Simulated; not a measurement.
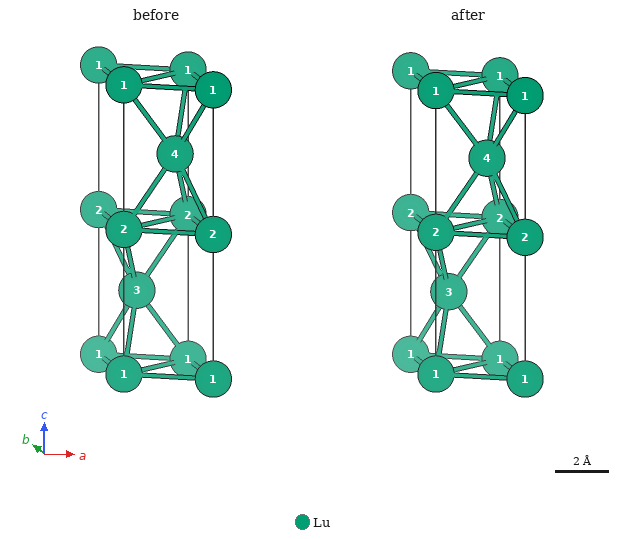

The structure of a crystal of Lu (built on the dhcp type) (coarse preliminary run) before (left) and after (right) a relaxation, at one scale.

A ball-and-stick model of the cell of the calculation, seen slightly off an axis.

All numbers below come from DFT PBE, scalar-relativistic, plane waves, PAW. (plane-wave cutoff 600 eV; k-point mesh 6 × 6 × 2; occupations gaussian; smearing width 0.05 eV; no spin polarisation; cell and atoms relaxed; force threshold 0.03 eV/Å; at most 60 steps)

### Describe what moved and what it gained.

Over 1 accepted move (2 points after the start) the energy falls by 4.7 meV per atom. All forces vanish by symmetry, so only the cell relaxes. The pressure goes from −0.96 to 0.06 GPa. The SCF was repeated once at an unchanged geometry on a basis and grid sized afresh for the cell, which shifted the energy by less than 0.05 meV per atom at most. The atoms keep their places relative to the cell (all moves are under 0.005 Å). Cell: a = b 3.493 → 3.483 Å (−0.3 %), c 11.238 → 11.014 Å (−2.0 %). Volume −2.5 %. Some distances before and after: Lu1–Lu3 3.458 → 3.410 Å, Lu1–Lu1 3.493 → 3.483 Å. The space group stays P6_3/mmc (No. 194).

Time and hardware: the PBE cell relaxation behind this (4 atoms in its input) took 16 s of wall time on 4 threads (processor not recorded). The program was a development build.
